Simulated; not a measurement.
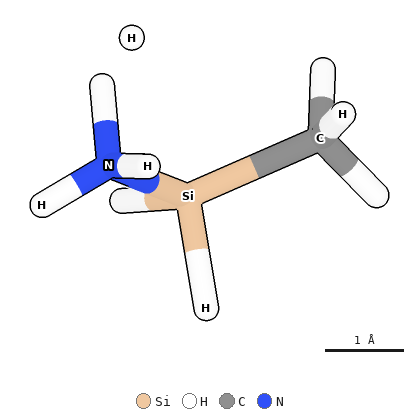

Figure 1. The structure as given in the input (stick view, seen at a tilt). Bond lengths as drawn: C–H 1.09 Å, C–Si 1.88 Å, H–N 1.01 to 1.14 Å, H–Si 1.47 to 1.51 Å and N–Si 1.88 Å.

Molecular dynamics, with input and output: CH9NSi (part 1 of 4)

System: CH9NSi.
Method: RHF/def2-SVP.

It belongs to a series of runs on one base structure; here: dynamics from the highest image of the converged band.

Input file:
```yaml
crystal:
  periodic: [false, false, false]
  atoms:
    - { symbol: Si, position_ang: [0.012447, -0.406266, -0.453158] }
    - { symbol: H, position_ang: [-1.179766, -0.716466, 1.341313] }
    - { symbol: H, position_ang: [1.134317, -0.398818, -1.45719] }
    - { symbol: C, position_ang: [-0.470792, 1.400101, -0.294596] }
    - { symbol: H, position_ang: [-1.506675, 1.5072, 0.020029] }
    - { symbol: H, position_ang: [0.154493, 1.889548, 0.457123] }
    - { symbol: H, position_ang: [-0.312109, 1.91591, -1.24467] }
    - { symbol: H, position_ang: [-0.913823, -1.412774, -0.987915] }
    - { symbol: "N", position_ang: [1.009572, -1.097804, 0.977745] }
    - { symbol: H, position_ang: [1.394423, -2.020187, 0.837696] }
    - { symbol: H, position_ang: [1.721456, -0.489593, 1.353549] }
    - { symbol: H, position_ang: [0.01726, -1.06085, 1.530372] }
basis:
  gaussian: { orbitals: def2-SVP }
hamiltonian:
  xc: hf
md:
  timestep: 0.5
  n_steps: 200
  ensemble: nve
  temperature: 100.0
  initial_velocities: maxwell_boltzmann
  seed: 7065
```

Command:
```bash
dft run input.yaml --threads 1 --pin off --max-ram 2048MiB --backend cpu --events-out ev --progress --plain --runs-dir out
```

What the program printed:
```
Engine: dft, aarch64-unknown-linux-gnu
Functional definition: HF
  exchange = exact_x
  correlation = 0
989 factors; integrals over basis functions are off by at most 3.9e-4 eV
mean field evaluation 1: about -10507.4667 eV, gradient 2.9e1 eV
mean field evaluation 2: about -10507.5047 eV, gradient 2.9e1 eV
mean field evaluation 4: about -10509.7747 eV, gradient 3.0e0 eV
mean field evaluation 8: about -10509.8075 eV, gradient 1.6e-1 eV
mean field -10509.80769330 eV, -386.2283089251 hartree, gradient 1.4e-5 eV, S^2 0.000000; 0 other end points of the search recorded, 0 dependent functions left out
the calculation of the forces begins
reference -10509.80769330 eV, -386.2283089251 hartree; 18, 18 occupied and 73, 73 virtual orbitals, 989 factors
md step     0: t =     0.00 fs  T =   100.0 K  F+E_penalty+E_count = -10509.80769330 eV  E_kin = 0.129260 eV  conserved = -10509.67843330 eV  (32 SCF iters)
these checks for a lower state are left out or cut short: starts, cluster_reference, orbital_swaps, neighbouring_geometries, increment
989 factors; integrals over basis functions are off by at most 3.9e-4 eV
mean field evaluation 16: about -10509.8050 eV, gradient 1.1e-3 eV
mean field -10509.80497889 eV, -386.2282091727 hartree, gradient 1.3e-5 eV, S^2 0.000000; 0 other end points of the search recorded, 0 dependent functions left out
the calculation of the forces begins
reference -10509.80497889 eV, -386.2282091727 hartree; 18, 18 occupied and 73, 73 virtual orbitals, 989 factors
md step     1: t =     0.50 fs  T =    97.9 K  F+E_penalty+E_count = -10509.80497889 eV  E_kin = 0.126584 eV  conserved = -10509.67839491 eV  (25 SCF iters)
[... from here on the SCF iterations and repeated set-up lines of each step are left out, up to the last step ...]
md step     2: t =     1.00 fs  T =    92.0 K  F+E_penalty+E_count = -10509.79723903 eV  E_kin = 0.118951 eV  conserved = -10509.67828812 eV  (25 SCF iters)
md step     3: t =     1.50 fs  T =    83.6 K  F+E_penalty+E_count = -10509.78615843 eV  E_kin = 0.108013 eV  conserved = -10509.67814519 eV  (25 SCF iters)
md step     4: t =     2.00 fs  T =    74.3 K  F+E_penalty+E_count = -10509.77398457 eV  E_kin = 0.095976 eV  conserved = -10509.67800893 eV  (24 SCF iters)
md step     5: t =     2.50 fs  T =    65.7 K  F+E_penalty+E_count = -10509.76286326 eV  E_kin = 0.084947 eV  conserved = -10509.67791639 eV  (24 SCF iters)
md step     6: t =     3.00 fs  T =    59.1 K  F+E_penalty+E_count = -10509.75425648 eV  E_kin = 0.076369 eV  conserved = -10509.67788735 eV  (24 SCF iters)
md step     7: t =     3.50 fs  T =    54.7 K  F+E_penalty+E_count = -10509.74863253 eV  E_kin = 0.070714 eV  conserved = -10509.67791833 eV  (25 SCF iters)
md step     8: t =     4.00 fs  T =    52.2 K  F+E_penalty+E_count = -10509.74551678 eV  E_kin = 0.067531 eV  conserved = -10509.67798623 eV  (25 SCF iters)
md step     9: t =     4.50 fs  T =    50.9 K  F+E_penalty+E_count = -10509.74385149 eV  E_kin = 0.065793 eV  conserved = -10509.67805853 eV  (25 SCF iters)
md step    10: t =     5.00 fs  T =    49.8 K  F+E_penalty+E_count = -10509.74250645 eV  E_kin = 0.064401 eV  conserved = -10509.67810549 eV  (25 SCF iters)
md step    11: t =     5.50 fs  T =    48.5 K  F+E_penalty+E_count = -10509.74074754 eV  E_kin = 0.062637 eV  conserved = -10509.67811023 eV  (24 SCF iters)
md step    12: t =     6.00 fs  T =    46.8 K  F+E_penalty+E_count = -10509.73850330 eV  E_kin = 0.060429 eV  conserved = -10509.67807400 eV  (24 SCF iters)
md step    13: t =     6.50 fs  T =    45.1 K  F+E_penalty+E_count = -10509.73634836 eV  E_kin = 0.058334 eV  conserved = -10509.67801472 eV  (25 SCF iters)
md step    14: t =     7.00 fs  T =    44.3 K  F+E_penalty+E_count = -10509.73522304 eV  E_kin = 0.057263 eV  conserved = -10509.67795984 eV  (24 SCF iters)
md step    15: t =     7.50 fs  T =    44.9 K  F+E_penalty+E_count = -10509.73600487 eV  E_kin = 0.058070 eV  conserved = -10509.67793478 eV  (25 SCF iters)
md step    16: t =     8.00 fs  T =    47.3 K  F+E_penalty+E_count = -10509.73911341 eV  E_kin = 0.061162 eV  conserved = -10509.67795099 eV  (24 SCF iters)
md step    17: t =     8.50 fs  T =    51.3 K  F+E_penalty+E_count = -10509.74432825 eV  E_kin = 0.066326 eV  conserved = -10509.67800188 eV  (24 SCF iters)
md step    18: t =     9.00 fs  T =    56.3 K  F+E_penalty+E_count = -10509.75089844 eV  E_kin = 0.072834 eV  conserved = -10509.67806403 eV  (24 SCF iters)
md step    19: t =     9.50 fs  T =    61.7 K  F+E_penalty+E_count = -10509.75789646 eV  E_kin = 0.079787 eV  conserved = -10509.67810995 eV  (24 SCF iters)
md step    20: t =    10.00 fs  T =    66.9 K  F+E_penalty+E_count = -10509.76464442 eV  E_kin = 0.086525 eV  conserved = -10509.67811966 eV  (24 SCF iters)
md step    21: t =    10.50 fs  T =    71.9 K  F+E_penalty+E_count = -10509.77102856 eV  E_kin = 0.092940 eV  conserved = -10509.67808817 eV  (24 SCF iters)
md step    22: t =    11.00 fs  T =    77.0 K  F+E_penalty+E_count = -10509.77757993 eV  E_kin = 0.099553 eV  conserved = -10509.67802665 eV  (24 SCF iters)
md step    23: t =    11.50 fs  T =    83.0 K  F+E_penalty+E_count = -10509.78529963 eV  E_kin = 0.107342 eV  conserved = -10509.67795810 eV  (25 SCF iters)
md step    24: t =    12.00 fs  T =    90.8 K  F+E_penalty+E_count = -10509.79529623 eV  E_kin = 0.117387 eV  conserved = -10509.67790943 eV  (24 SCF iters)
md step    25: t =    12.50 fs  T =   100.9 K  F+E_penalty+E_count = -10509.80836281 eV  E_kin = 0.130460 eV  conserved = -10509.67790231 eV  (32 SCF iters)
md step    26: t =    13.00 fs  T =   113.5 K  F+E_penalty+E_count = -10509.82464093 eV  E_kin = 0.146697 eV  conserved = -10509.67794359 eV  (24 SCF iters)
md step    27: t =    13.50 fs  T =   128.0 K  F+E_penalty+E_count = -10509.84350655 eV  E_kin = 0.165483 eV  conserved = -10509.67802329 eV  (24 SCF iters)
md step    28: t =    14.00 fs  T =   143.6 K  F+E_penalty+E_count = -10509.86373383 eV  E_kin = 0.185618 eV  conserved = -10509.67811568 eV  (24 SCF iters)
md step    29: t =    14.50 fs  T =   159.1 K  F+E_penalty+E_count = -10509.88390420 eV  E_kin = 0.205717 eV  conserved = -10509.67818741 eV  (24 SCF iters)
md step    30: t =    15.00 fs  T =   173.9 K  F+E_penalty+E_count = -10509.90292933 eV  E_kin = 0.224720 eV  conserved = -10509.67820958 eV  (24 SCF iters)
md step    31: t =    15.50 fs  T =   187.5 K  F+E_penalty+E_count = -10509.92050630 eV  E_kin = 0.242338 eV  conserved = -10509.67816821 eV  (23 SCF iters)
md step    32: t =    16.00 fs  T =   200.6 K  F+E_penalty+E_count = -10509.93733995 eV  E_kin = 0.259270 eV  conserved = -10509.67806972 eV  (24 SCF iters)
md step    33: t =    16.50 fs  T =   214.4 K  F+E_penalty+E_count = -10509.95503960 eV  E_kin = 0.277098 eV  conserved = -10509.67794135 eV  (24 SCF iters)
md step    34: t =    17.00 fs  T =   230.4 K  F+E_penalty+E_count = -10509.97569620 eV  E_kin = 0.297875 eV  conserved = -10509.67782134 eV  (24 SCF iters)
md step    35: t =    17.50 fs  T =   250.3 K  F+E_penalty+E_count = -10510.00127151 eV  E_kin = 0.323523 eV  conserved = -10509.67774828 eV  (29 SCF iters)
md step    36: t =    18.00 fs  T =   274.8 K  F+E_penalty+E_count = -10510.03299993 eV  E_kin = 0.355255 eV  conserved = -10509.67774501 eV  (29 SCF iters)
md step    37: t =    18.50 fs  T =   304.2 K  F+E_penalty+E_count = -10510.07103036 eV  E_kin = 0.393220 eV  conserved = -10509.67781072 eV  (29 SCF iters)
md step    38: t =    19.00 fs  T =   337.7 K  F+E_penalty+E_count = -10510.11443772 eV  E_kin = 0.436515 eV  conserved = -10509.67792222 eV  (29 SCF iters)
md step    39: t =    19.50 fs  T =   374.1 K  F+E_penalty+E_count = -10510.16158339 eV  E_kin = 0.483539 eV  conserved = -10509.67804485 eV  (29 SCF iters)
md step    40: t =    20.00 fs  T =   412.0 K  F+E_penalty+E_count = -10510.21065635 eV  E_kin = 0.532508 eV  conserved = -10509.67814806 eV  (29 SCF iters)
md step    41: t =    20.50 fs  T =   450.2 K  F+E_penalty+E_count = -10510.26016086 eV  E_kin = 0.581944 eV  conserved = -10509.67821719 eV  (29 SCF iters)
md step    42: t =    21.00 fs  T =   488.1 K  F+E_penalty+E_count = -10510.30915993 eV  E_kin = 0.630900 eV  conserved = -10509.67826012 eV  (29 SCF iters)
md step    43: t =    21.50 fs  T =   525.2 K  F+E_penalty+E_count = -10510.35718709 eV  E_kin = 0.678886 eV  conserved = -10509.67830156 eV  (29 SCF iters)
md step    44: t =    22.00 fs  T =   561.3 K  F+E_penalty+E_count = -10510.40388535 eV  E_kin = 0.725512 eV  conserved = -10509.67837344 eV  (29 SCF iters)
md step    45: t =    22.50 fs  T =   595.7 K  F+E_penalty+E_count = -10510.44853255 eV  E_kin = 0.770031 eV  conserved = -10509.67850105 eV  (29 SCF iters)
md step    46: t =    23.00 fs  T =   627.4 K  F+E_penalty+E_count = -10510.48967247 eV  E_kin = 0.810984 eV  conserved = -10509.67868823 eV  (29 SCF iters)
md step    47: t =    23.50 fs  T =   654.6 K  F+E_penalty+E_count = -10510.52506812 eV  E_kin = 0.846160 eV  conserved = -10509.67890805 eV  (29 SCF iters)
md step    48: t =    24.00 fs  T =   675.4 K  F+E_penalty+E_count = -10510.55211806 eV  E_kin = 0.873017 eV  conserved = -10509.67910096 eV  (29 SCF iters)
md step    49: t =    24.50 fs  T =   688.2 K  F+E_penalty+E_count = -10510.56874470 eV  E_kin = 0.889558 eV  conserved = -10509.67918674 eV  (32 SCF iters)
md step    50: t =    25.00 fs  T =   692.8 K  F+E_penalty+E_count = -10510.57456363 eV  E_kin = 0.895471 eV  conserved = -10509.67909260 eV  (29 SCF iters)
md step    51: t =    25.50 fs  T =   690.9 K  F+E_penalty+E_count = -10510.57190782 eV  E_kin = 0.893117 eV  conserved = -10509.67879118 eV  (30 SCF iters)
md step    52: t =    26.00 fs  T =   686.8 K  F+E_penalty+E_count = -10510.56612756 eV  E_kin = 0.887789 eV  conserved = -10509.67833824 eV  (30 SCF iters)
md step    53: t =    26.50 fs  T =   686.0 K  F+E_penalty+E_count = -10510.56465846 eV  E_kin = 0.886782 eV  conserved = -10509.67787657 eV  (30 SCF iters)
md step    54: t =    27.00 fs  T =   694.1 K  F+E_penalty+E_count = -10510.57483275 eV  E_kin = 0.897243 eV  conserved = -10509.67758935 eV  (30 SCF iters)
md step    55: t =    27.50 fs  T =   714.5 K  F+E_penalty+E_count = -10510.60115154 eV  E_kin = 0.923540 eV  conserved = -10509.67761186 eV  (30 SCF iters)
md step    56: t =    28.00 fs  T =   746.8 K  F+E_penalty+E_count = -10510.64329195 eV  E_kin = 0.965334 eV  conserved = -10509.67795803 eV  (30 SCF iters)
md step    57: t =    28.50 fs  T =   787.1 K  F+E_penalty+E_count = -10510.69592335 eV  E_kin = 1.017414 eV  conserved = -10509.67850943 eV  (30 SCF iters)
md step    58: t =    29.00 fs  T =   828.9 K  F+E_penalty+E_count = -10510.75047258 eV  E_kin = 1.071392 eV  conserved = -10509.67908030 eV  (30 SCF iters)
md step    59: t =    29.50 fs  T =   865.2 K  F+E_penalty+E_count = -10510.79792177 eV  E_kin = 1.118417 eV  conserved = -10509.67950479 eV  (30 SCF iters)
md step    60: t =    30.00 fs  T =   891.0 K  F+E_penalty+E_count = -10510.83135017 eV  E_kin = 1.151653 eV  conserved = -10509.67969682 eV  (30 SCF iters)
md step    61: t =    30.50 fs  T =   903.4 K  F+E_penalty+E_count = -10510.84733309 eV  E_kin = 1.167678 eV  conserved = -10509.67965553 eV  (30 SCF iters)
md step    62: t =    31.00 fs  T =   902.5 K  F+E_penalty+E_count = -10510.84606115 eV  E_kin = 1.166626 eV  conserved = -10509.67943521 eV  (30 SCF iters)
md step    63: t =    31.50 fs  T =   890.8 K  F+E_penalty+E_count = -10510.83057438 eV  E_kin = 1.151461 eV  conserved = -10509.67911318 eV  (30 SCF iters)
md step    64: t =    32.00 fs  T =   871.8 K  F+E_penalty+E_count = -10510.80561877 eV  E_kin = 1.126857 eV  conserved = -10509.67876176 eV  (30 SCF iters)
md step    65: t =    32.50 fs  T =   849.5 K  F+E_penalty+E_count = -10510.77651723 eV  E_kin = 1.098078 eV  conserved = -10509.67843915 eV  (30 SCF iters)
md step    66: t =    33.00 fs  T =   827.8 K  F+E_penalty+E_count = -10510.74823655 eV  E_kin = 1.070051 eV  conserved = -10509.67818507 eV  (30 SCF iters)
md step    67: t =    33.50 fs  T =   809.8 K  F+E_penalty+E_count = -10510.72473351 eV  E_kin = 1.046715 eV  conserved = -10509.67801885 eV  (30 SCF iters)
md step    68: t =    34.00 fs  T =   797.4 K  F+E_penalty+E_count = -10510.70861935 eV  E_kin = 1.030680 eV  conserved = -10509.67793902 eV  (30 SCF iters)
md step    69: t =    34.50 fs  T =   791.6 K  F+E_penalty+E_count = -10510.70115318 eV  E_kin = 1.023226 eV  conserved = -10509.67792676 eV  (31 SCF iters)
md step    70: t =    35.00 fs  T =   792.6 K  F+E_penalty+E_count = -10510.70251603 eV  E_kin = 1.024563 eV  conserved = -10509.67795329 eV  (30 SCF iters)
md step    71: t =    35.50 fs  T =   800.1 K  F+E_penalty+E_count = -10510.71224841 eV  E_kin = 1.034259 eV  conserved = -10509.67798972 eV  (32 SCF iters)
md step    72: t =    36.00 fs  T =   813.6 K  F+E_penalty+E_count = -10510.72969194 eV  E_kin = 1.051674 eV  conserved = -10509.67801829 eV  (30 SCF iters)
md step    73: t =    36.50 fs  T =   832.6 K  F+E_penalty+E_count = -10510.75427386 eV  E_kin = 1.076236 eV  conserved = -10509.67803756 eV  (30 SCF iters)
md step    74: t =    37.00 fs  T =   856.8 K  F+E_penalty+E_count = -10510.78553679 eV  E_kin = 1.107470 eV  conserved = -10509.67806681 eV  (30 SCF iters)
md step    75: t =    37.50 fs  T =   885.6 K  F+E_penalty+E_count = -10510.82288037 eV  E_kin = 1.144742 eV  conserved = -10509.67813810 eV  (30 SCF iters)
md step    76: t =    38.00 fs  T =   918.2 K  F+E_penalty+E_count = -10510.86510006 eV  E_kin = 1.186812 eV  conserved = -10509.67828761 eV  (30 SCF iters)
md step    77: t =    38.50 fs  T =   952.6 K  F+E_penalty+E_count = -10510.90988346 eV  E_kin = 1.231344 eV  conserved = -10509.67853928 eV  (30 SCF iters)
md step    78: t =    39.00 fs  T =   986.1 K  F+E_penalty+E_count = -10510.95351045 eV  E_kin = 1.274625 eV  conserved = -10509.67888559 eV  (30 SCF iters)
md step    79: t =    39.50 fs  T =  1014.8 K  F+E_penalty+E_count = -10510.99104182 eV  E_kin = 1.311774 eV  conserved = -10509.67926832 eV  (30 SCF iters)
md step    80: t =    40.00 fs  T =  1034.9 K  F+E_penalty+E_count = -10511.01725787 eV  E_kin = 1.337684 eV  conserved = -10509.67957419 eV  (30 SCF iters)
md step    81: t =    40.50 fs  T =  1043.4 K  F+E_penalty+E_count = -10511.02841007 eV  E_kin = 1.348761 eV  conserved = -10509.67964913 eV  (30 SCF iters)
md step    82: t =    41.00 fs  T =  1040.6 K  F+E_penalty+E_count = -10511.02446438 eV  E_kin = 1.345101 eV  conserved = -10509.67936310 eV  (30 SCF iters)
md step    83: t =    41.50 fs  T =  1030.6 K  F+E_penalty+E_count = -10511.01088124 eV  E_kin = 1.332177 eV  conserved = -10509.67870417 eV  (30 SCF iters)
md step    84: t =    42.00 fs  T =  1021.7 K  F+E_penalty+E_count = -10510.99855479 eV  E_kin = 1.320699 eV  conserved = -10509.67785564 eV  (31 SCF iters)
md step    85: t =    42.50 fs  T =  1024.1 K  F+E_penalty+E_count = -10511.00088846 eV  E_kin = 1.323722 eV  conserved = -10509.67716654 eV  (30 SCF iters)
md step    86: t =    43.00 fs  T =  1045.6 K  F+E_penalty+E_count = -10511.02854557 eV  E_kin = 1.351564 eV  conserved = -10509.67698109 eV  (29 SCF iters)
md step    87: t =    43.50 fs  T =  1088.5 K  F+E_penalty+E_count = -10511.08439459 eV  E_kin = 1.406972 eV  conserved = -10509.67742275 eV  (29 SCF iters)
md step    88: t =    44.00 fs  T =  1147.6 K  F+E_penalty+E_count = -10511.16172956 eV  E_kin = 1.483422 eV  conserved = -10509.67830748 eV  (29 SCF iters)
md step    89: t =    44.50 fs  T =  1212.8 K  F+E_penalty+E_count = -10511.24695453 eV  E_kin = 1.567684 eV  conserved = -10509.67927065 eV  (29 SCF iters)
md step    90: t =    45.00 fs  T =  1272.6 K  F+E_penalty+E_count = -10511.32498249 eV  E_kin = 1.645002 eV  conserved = -10509.67998073 eV  (29 SCF iters)
md step    91: t =    45.50 fs  T =  1318.3 K  F+E_penalty+E_count = -10511.38428034 eV  E_kin = 1.704004 eV  conserved = -10509.68027657 eV  (29 SCF iters)
md step    92: t =    46.00 fs  T =  1345.6 K  F+E_penalty+E_count = -10511.41948935 eV  E_kin = 1.739318 eV  conserved = -10509.68017137 eV  (29 SCF iters)
md step    93: t =    46.50 fs  T =  1355.1 K  F+E_penalty+E_count = -10511.43143307 eV  E_kin = 1.751648 eV  conserved = -10509.67978468 eV  (33 SCF iters)
md step    94: t =    47.00 fs  T =  1350.9 K  F+E_penalty+E_count = -10511.42546495 eV  E_kin = 1.746203 eV  conserved = -10509.67926185 eV  (30 SCF iters)
md step    95: t =    47.50 fs  T =  1338.8 K  F+E_penalty+E_count = -10511.40926736 eV  E_kin = 1.730531 eV  conserved = -10509.67873590 eV  (29 SCF iters)
md step    96: t =    48.00 fs  T =  1324.8 K  F+E_penalty+E_count = -10511.39079403 eV  E_kin = 1.712491 eV  conserved = -10509.67830261 eV  (29 SCF iters)
md step    97: t =    48.50 fs  T =  1314.2 K  F+E_penalty+E_count = -10511.37673345 eV  E_kin = 1.698719 eV  conserved = -10509.67801426 eV  (29 SCF iters)
md step    98: t =    49.00 fs  T =  1310.3 K  F+E_penalty+E_count = -10511.37163453 eV  E_kin = 1.693755 eV  conserved = -10509.67787944 eV  (29 SCF iters)
md step    99: t =    49.50 fs  T =  1315.1 K  F+E_penalty+E_count = -10511.37770724 eV  E_kin = 1.699834 eV  conserved = -10509.67787326 eV  (30 SCF iters)
md step   100: t =    50.00 fs  T =  1328.5 K  F+E_penalty+E_count = -10511.39516138 eV  E_kin = 1.717206 eV  conserved = -10509.67795494 eV  (30 SCF iters)
md step   101: t =    50.50 fs  T =  1349.8 K  F+E_penalty+E_count = -10511.42282516 eV  E_kin = 1.744743 eV  conserved = -10509.67808253 eV  (30 SCF iters)
md step   102: t =    51.00 fs  T =  1377.5 K  F+E_penalty+E_count = -10511.45877423 eV  E_kin = 1.780545 eV  conserved = -10509.67822968 eV  (29 SCF iters)
md step   103: t =    51.50 fs  T =  1409.8 K  F+E_penalty+E_count = -10511.50075033 eV  E_kin = 1.822361 eV  conserved = -10509.67838902 eV  (29 SCF iters)
md step   104: t =    52.00 fs  T =  1444.9 K  F+E_penalty+E_count = -10511.54629290 eV  E_kin = 1.867721 eV  conserved = -10509.67857179 eV  (29 SCF iters)
md step   105: t =    52.50 fs  T =  1480.6 K  F+E_penalty+E_count = -10511.59260589 eV  E_kin = 1.913808 eV  conserved = -10509.67879806 eV  (30 SCF iters)
md step   106: t =    53.00 fs  T =  1514.2 K  F+E_penalty+E_count = -10511.63628830 eV  E_kin = 1.957205 eV  conserved = -10509.67908320 eV  (30 SCF iters)
md step   107: t =    53.50 fs  T =  1542.4 K  F+E_penalty+E_count = -10511.67314208 eV  E_kin = 1.993719 eV  conserved = -10509.67942278 eV  (30 SCF iters)
```

The run behind this (12 atoms in its input) took 4.7 min of wall time on one thread of Arm Neoverse V1, with a peak memory of 0.16 GiB. The host was shared, and the program was a development build.
